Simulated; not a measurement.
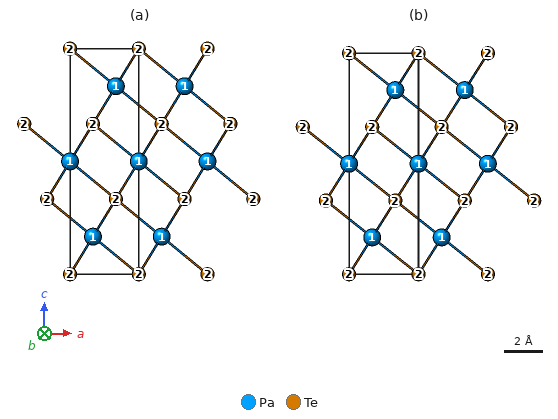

The structure of solid PaTe (built on the CuPt type) before (left) and after (right) a relaxation, at one scale.

Style: ball-and-stick. Shown: the conventional cell (3 times the calculation's cell), repeated 2 × 1 × 1 with one cell outlined, along the b axis. Lengths and directions refer to the drawn axes.

Theory: DFT PBE+U, scalar-relativistic, plane waves, PAW. Set-up: plane-wave cutoff 420 eV; k-point mesh 8 × 8 × 8; occupations gaussian; smearing width 0.05 eV; U Pa 3.0 eV; collinear spin; cell relaxed at fixed volume; force threshold 0.01 eV/Å; at most 40 steps.

> Summarise the run.

No atom moves by more than 0.005 Å relative to the cell. The drawn cell changes at constant volume: a = b 4.264 → 4.308 Å (+1.0 %), c 12.123 → 11.876 Å (−2.0 %). Among the contacts that change: Pa1–Te2 3.185 → 3.179 Å. The space group stays R-3m (No. 166). Over 3 accepted moves (4 points after the start) the energy falls by 2.5 meV per cell of the calculation. All forces vanish by symmetry, so only the cell relaxes. The pressure goes from 0.36 to 0.55 GPa. The SCF was repeated once at an unchanged geometry on a basis and grid sized afresh for the cell, which shifted the energy by less than 0.05 meV per cell of the calculation at most.

Timing: the PBE+U fixed-volume relaxation behind this (2 atoms in its input) took 1.8 min of wall time on 2 threads (processor not recorded). The program was a development build.
